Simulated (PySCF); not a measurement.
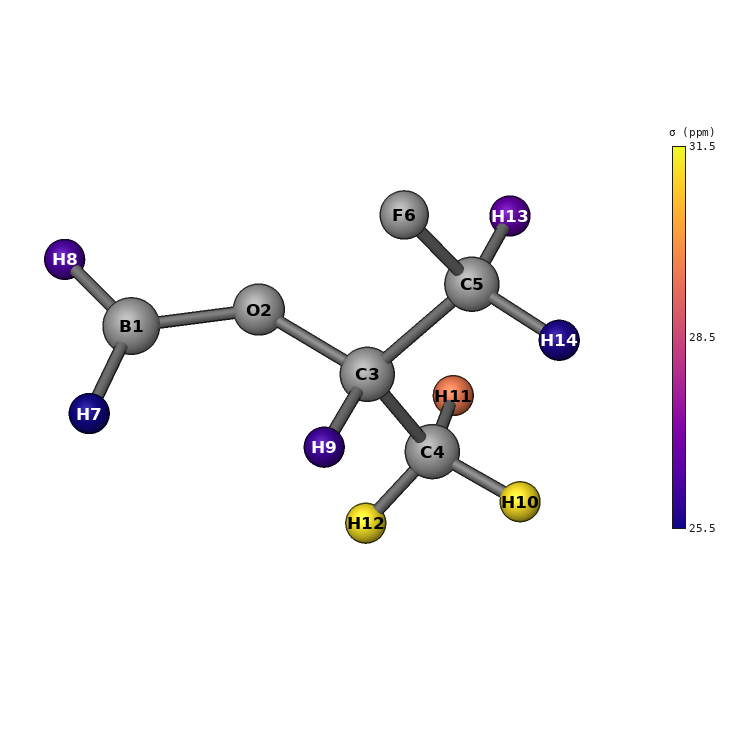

Atoms are coloured by their isotropic NMR shieldings (H only, the others grey). Geometry: a distorted geometry made from a computed GFN2-xTB structure, not a minimum. Properties computed with GIAO PBE0/pcSseg-1 NMR shielding, non-relativistic, gas phase (PySCF 2.14.0).

List the isotropic NMR shieldings of the H atoms.

```csv
atom,σ (ppm)
H7,25.53
H8,26.25
H9,26.08
H10,31.14
H11,29.54
H12,31.18
H13,26.59
H14,25.66
```

Cost: the PBE0/pcSseg-1 NMR shielding run behind this (14 atoms in its input) took 16 s of wall time on one thread (processor not recorded).
